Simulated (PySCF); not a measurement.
Single-point calculation, with input and output: PbN2H4

PbN2H4 (Pb(NH2)2), computed with RKS PBE, Pb def2-SVP with ECP60, N def2-SVP, H def2-SVP; non-relativistic Hamiltonian with a scalar-relativistic core potential; density fitting (PySCF 2.14.0).

It belongs to a series of runs on one base structure; here: finer grid at the relaxed geometry.

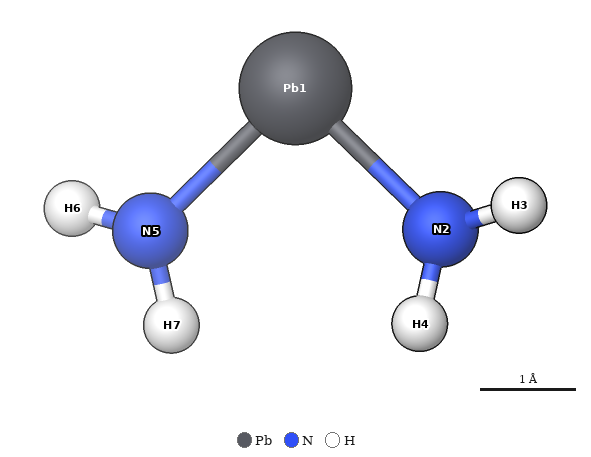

**Figure 1.** The structure (ball-and-stick view, seen at a tilt; atoms are numbered from 1 in the order of the input). Sticks mark near contacts. Bond lengths as drawn: H–N 1.03 Å and N–Pb 2.17 Å.

## Input
```python
mol = gto.M(atom='''
Pb     1.30070     0.50864    -0.07154
N     -0.00273    -0.03934     1.58074
H      0.14131     0.36354     2.51259
H     -0.99825    -0.25340     1.45260
N     -0.14609    -0.08758    -1.58193
H      0.15965    -0.30720    -2.53601
H     -0.98217    -0.63853    -1.35646''',
    basis={'Pb': 'def2-SVP', 'N': 'def2-SVP', 'H': 'def2-SVP'},
    ecp={'Pb': 'def2-SVP'},
    charge=0, spin=0)
mf = dft.RKS(mol, xc='PBE')
mf.grids.atom_grid = (75, 302)  # f atoms: at least (60, 302), unpruned
mf = mf.density_fit()  # Pb def2-universal-JKFIT, N def2-universal-JKFIT, H def2-universal-JKFIT
mf.conv_tol = 1e-09; mf.max_cycle = 55
mf.kernel(dm0)
```

The script is an equivalent of the set-up of the self-consistent field. The run itself was carried out by a driver, which started from the orbitals of the step before it where there was one and computed the further properties.

Launch command:
```bash
OMP_NUM_THREADS=2 python <driver script>
```

## The program's output
```
init E= -304.596711269499
  HOMO = -0.171388480066462  LUMO = -0.066090300462017  gap/eV = 2.86531
cycle= 1 E= -304.596711294483  delta_E= -2.5e-08  |g|= 0.000187  |ddm|= 0.000782
  HOMO = -0.17132996094467  LUMO = -0.0660886092482151  gap/eV = 2.86376
cycle= 2 E= -304.596711209184  delta_E= 8.53e-08  |g|= 0.000583  |ddm|= 0.000742
  HOMO = -0.171373091518161  LUMO = -0.0660919055495199  gap/eV = 2.86485
cycle= 3 E= -304.596711304949  delta_E= -9.58e-08  |g|= 2.81e-05  |ddm|= 0.000536
  HOMO = -0.171373386059148  LUMO = -0.066090530299995  gap/eV = 2.86489
cycle= 4 E= -304.596711304956  delta_E= -6.82e-12  |g|= 2.73e-05  |ddm|= 5.01e-05
  HOMO = -0.171372965965942  LUMO = -0.0660906767995595  gap/eV = 2.86488
Extra cycle  E= -304.596711302163  delta_E= 2.79e-09  |g|= 0.000103  |ddm|= 0.000126
converged SCF energy = -304.596711302163
```

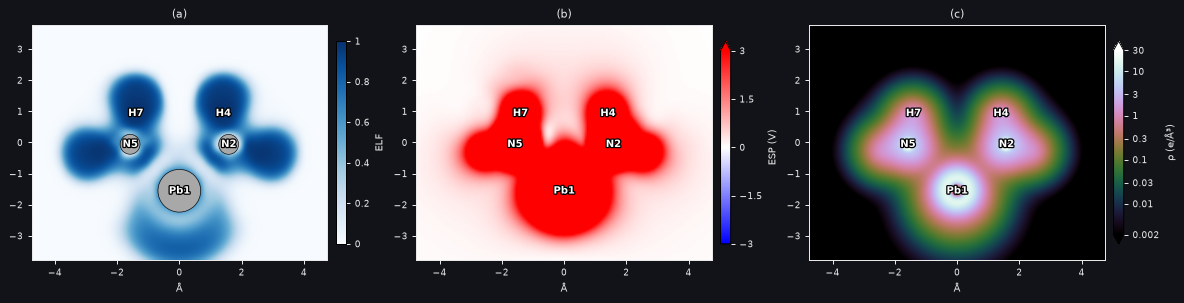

**Figure 2.** (a) ELF; (b) electrostatic potential; (c) electron density on the plane of atoms N2, Pb1 and N5. Grey discs, where drawn, cover atomic cores. The potential has no marked negative region in this plane.

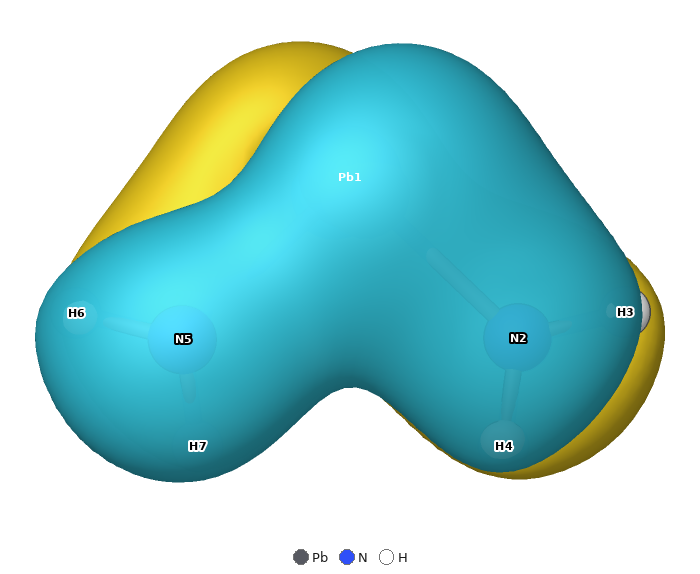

**Figure 3.** The HOMO−1 at ±0.06 Å⁻³ᐟ² (yellow and cyan are the two phases), seen face on. It lies mainly on N2 (30 %), N5 (30 %) and Pb1 (25 %). Its energy is −5.39 eV.

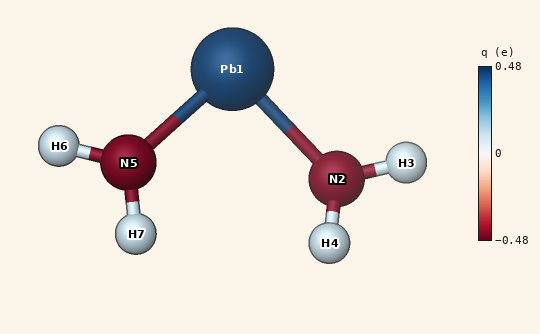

**Figure 4.** Mulliken charges, as the colour of each atom (ball-and-stick view, seen at a tilt; atoms are numbered from 1 in the order of the input; Mulliken charges depend strongly on the basis). By element: Pb +0.46, N −0.44 and H +0.11 e.

## Summary

- outcome: converged
- total energy: −304.596711 hartree
- HOMO: −4.66 eV
- LUMO: −1.80 eV
- largest force (length of the vector): 0.012 eV/Å
- dipole moment: 0.08 D
- hardware: 2 threads of Arm Neoverse V1, 24 GiB of memory available, shared host
- wall time: 5.9 s (CPU time 12 s)
- peak memory: 1 GiB
